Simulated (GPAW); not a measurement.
# Where the electrons go in CsSnBr₃

CsSnBr₃ (space group Pm3̄m, No. 221), with a = 5.849 Å. Plotted is the density by PBE in GPAW (a 450 eV cutoff and 3 × 3 × 3 k-points) minus the superposed densities of free spherical atoms, in a plane that holds the shortest Sn–Br distance. The geometry is the one relaxed with PBE. Red marks more electrons than in the free atoms, blue fewer; grey discs hide the 0.65 Å about each nucleus in or near the plane.

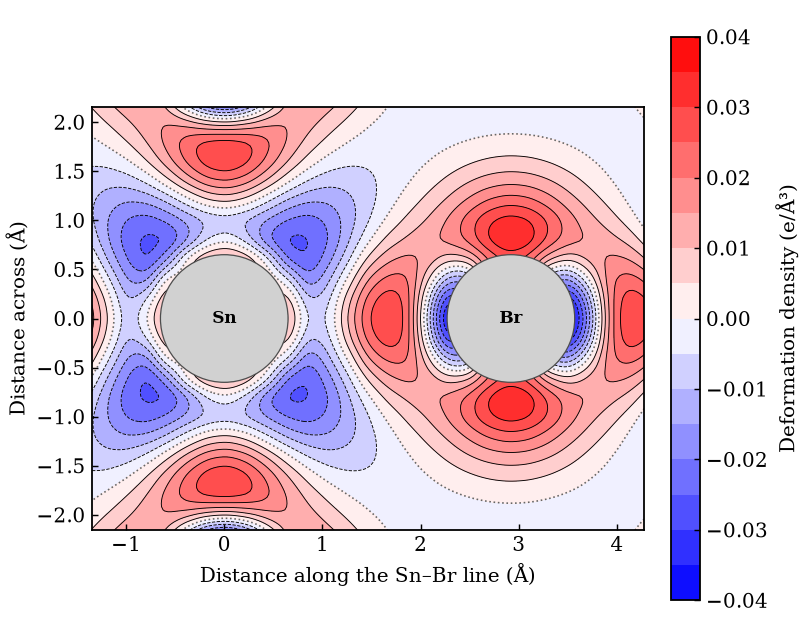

Sn and Br are 2.92 Å apart. Along the line between them the deformation density peaks 1.22 Å from Br, at 0.032 e/Å³; halfway it is 0.025 e/Å³. Summed over the region nearest to each atom, the charges are Br −0.18 e, Cs +0.22 e and Sn +0.31 e (positive: electrons lost).

Values given without a source come from calculations.

Run time: 6.6 s on 4 MPI ranks of Arm Neoverse V2, shared host (GPAW, SCF and density, PBE, CsSnBr3, 5 atoms, k-mesh 3×3×3, cutoff 450 eV).
